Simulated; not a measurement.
## C$_{2}$H$_{6}$Ga: single-point calculation

System: C$_{2}$H$_{6}$Ga, multiplicity 2.
Method: MP2/def2-SVP, UHF.

The geometry was optimised with wB97X-V/def2-SVP.

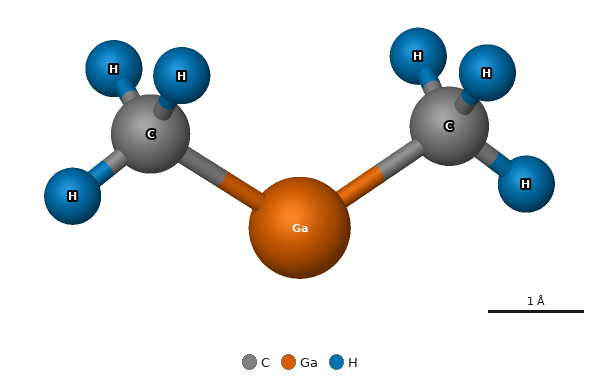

Figure 1. The structure (ball-and-stick view, seen at a tilt). Sticks mark near contacts. Bond lengths as drawn: C–Ga 2.00 Å and C–H 1.10 to 1.11 Å.

## Summary

```csv
quantity,value
outcome,converged
total energy,−2002.633337 hartree
SCF energy,−2002.140721 hartree
MP2 energy,−2002.633337 hartree
correlation energy,−0.492615 hartree
basis functions,90
⟨S²⟩,0.755
SCF solution under orbital rotations,stable
hardware,"8 threads of AMD EPYC (Zen 5), 32 GiB of memory available, shared host"
peak memory,0.21 GiB
```

## Input
```yaml
crystal:
  periodic: [false, false, false]
  atoms:
    - {symbol: C, position_ang: [-0.376963, 1.659349, -0.984433]}
    - {symbol: Ga, position_ang: [0.283683, -0.114228, -0.353011]}
    - {symbol: C, position_ang: [-0.978811, -1.657493, -0.424298]}
    - {symbol: H, position_ang: [0.384800, 2.452163, -0.951242]}
    - {symbol: H, position_ang: [-1.232925, 1.966678, -0.356780]}
    - {symbol: H, position_ang: [-0.743834, 1.562198, -2.022154]}
    - {symbol: H, position_ang: [-1.295162, -1.815338, -1.471291]}
    - {symbol: H, position_ang: [-1.882522, -1.413176, 0.162519]}
    - {symbol: H, position_ang: [-0.551906, -2.595853, -0.040690]}
basis:
  gaussian:
    orbitals: def2-SVP
magnetization:
  spin_polarized: true
  initial_magnetization: 1
correlation:
  method: mp2
  frozen_orbitals: {C: 1, Ga: 9, H: 0}
```

Command:
```bash
dft run input.yaml --threads 8 --pin off --max-ram 17400MiB --events-out events.jsonl --progress --plain --runs-dir runs
```

## Output
```
Functional definition: HF
  name "HF"
  exchange = exact_x
  correlation = 0
927 factors; integrals over basis functions are off by at most 1.1e-3 eV
mean field evaluation 1: about -54477.9010 eV, gradient 2.2e1 eV
mean field evaluation 2: about -54477.9315 eV, gradient 2.2e1 eV
mean field evaluation 4: about -54480.9285 eV, gradient 2.4e0 eV
mean field evaluation 8: about -54481.0234 eV, gradient 1.8e-1 eV
mean field -54481.02448102 eV, -2002.1407211128 hartree, gradient 1.2e-6 eV, S^2 0.755003; 0 other end points of the search recorded, 0 dependent functions left out
11 core orbitals not correlated: weight in the atoms' cores, before any rotation towards them, 1.000 or more for the frozen orbitals, at most 0.000 for the correlated occupied ones
reference -54481.02448102 eV, -2002.1407211128 hartree; 14, 13 occupied and 65, 66 virtual orbitals, 927 factors
second order -13.40474963 eV of doubles, -0.00000000 eV of singles
Total energy: -54494.42923065 eV, -2002.6333365755 hartree
```

Cost: the run behind this (9 atoms in its input) took 0.26 s of wall time on 8 threads of AMD EPYC 9R45 (Zen 5). The machine was shared, so the time is rough. The program was a development build.
